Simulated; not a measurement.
**ClFH2Si···CH4: density, localisation and related maps**

Input file:

```
crystal:
  periodic: [false, false, false]
  atoms:
    - {symbol: Si, position_ang: [-0.970086, -2.052720, -0.264967]}
    - {symbol: C, position_ang: [0.962471, 1.945910, 0.319098]}
    - {symbol: H, position_ang: [-0.298610, -3.183726, -0.932950]}
    - {symbol: H, position_ang: [-2.275434, -2.404533, 0.325407]}
    - {symbol: Cl, position_ang: [-1.241375, -0.556618, -1.617286]}
    - {symbol: H, position_ang: [0.976110, 1.027410, 0.904511]}
    - {symbol: F, position_ang: [-0.022459, -1.530208, 0.900178]}
    - {symbol: H, position_ang: [1.570359, 2.704883, 0.811223]}
    - {symbol: H, position_ang: [-0.063389, 2.302446, 0.229618]}
    - {symbol: H, position_ang: [1.362314, 1.747055, -0.674932]}
basis:
  gaussian: {orbitals: def2-TZVPP}
hamiltonian: {xc: pbe0, dispersion: d4}
output: {orbitals: {seedname: orbitals}}
```

Command:

```sh
dft run in.yaml --threads 4 --pin off --events-out ev --progress --plain --max-ram 9574MiB
```

The product side of a reaction path; geometry: PBE0-D4/def2-TZVP.

All numbers below come from an electronic-structure code, RKS PBE0-D4/def2-TZVPP.

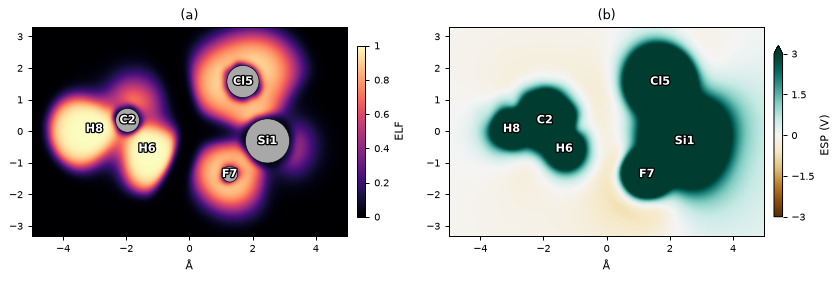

Figure 1. (a) ELF; (b) molecular electrostatic potential on the plane of atoms Cl5, Si1 and F7. Grey discs cover the atomic cores in the ELF map.

Q: What does the map show?

A: Atoms in the plane: Si, C, Cl, H and F.
F7···H6 (2.75 Å): the ELF dips to about 0 between them; a non-bonded, intermolecular contact.
Si–F (1.59 Å): the ELF peaks at about 0.85 in the valence shell of F, 0.6 Å from its nucleus, and is about 0.55 at the midpoint.
Si–Cl (2.03 Å): the ELF peaks at about 0.85 between the atoms: a shared but strongly polarised pair.
C–H (1.09 Å): the ELF climbs to about 1 towards the hydrogen, as it does in any bond to H: an ordinary covalent bond to hydrogen.
The ELF also peaks beside F7 and Cl5, away from the bonds: lone-pair regions.
Outside the dense part of the complex the potential is most negative (−0.7 V) near F7.

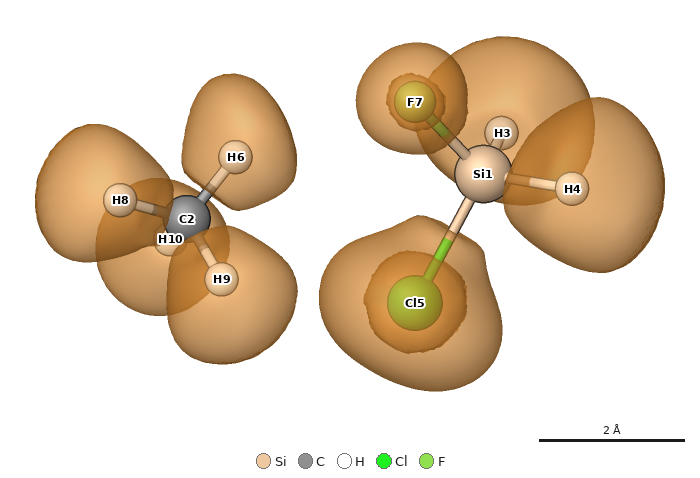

Figure 2. Isosurface of the ELF at 0.75 (orange), seen at a tilt. Core shells and regions of very low density are left out.

Q: What do the ELF domains correspond to?

A: The surface consists of six regions around hydrogen nuclei, one region on Cl in which the atom's valence shell and bonds are merged and one region wrapped around F (its lone pairs, merged into a ring or cap).

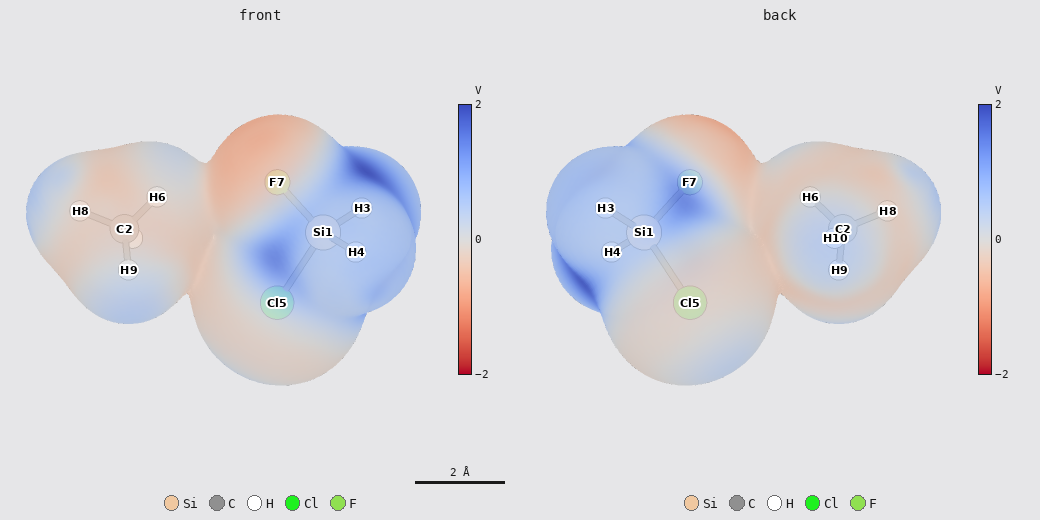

Figure 3. The electrostatic potential painted on the density surface at 0.002 e/bohr³, seen from the front and from behind; the colour scale runs from red (negative) to blue (positive).

Q: Describe the electrostatic potential map.

A: The most negative region (about −0.7 V, or −16 kcal/mol for a unit charge) lies over F7, the most positive (about +1.8 V, or +42 kcal/mol for a unit charge) over Si1. Cl5 shows a σ-hole: about +0.3 V, or +7 kcal/mol for a unit charge at the tip opposite its bond, against about −0.2 V on its flanks.

The PBE0-D4/def2-TZVPP run behind this (10 atoms in its input) needed 4.6 s of wall time on 4 threads of AMD EPYC. The host was shared, so the time is rough. The program was a development build.
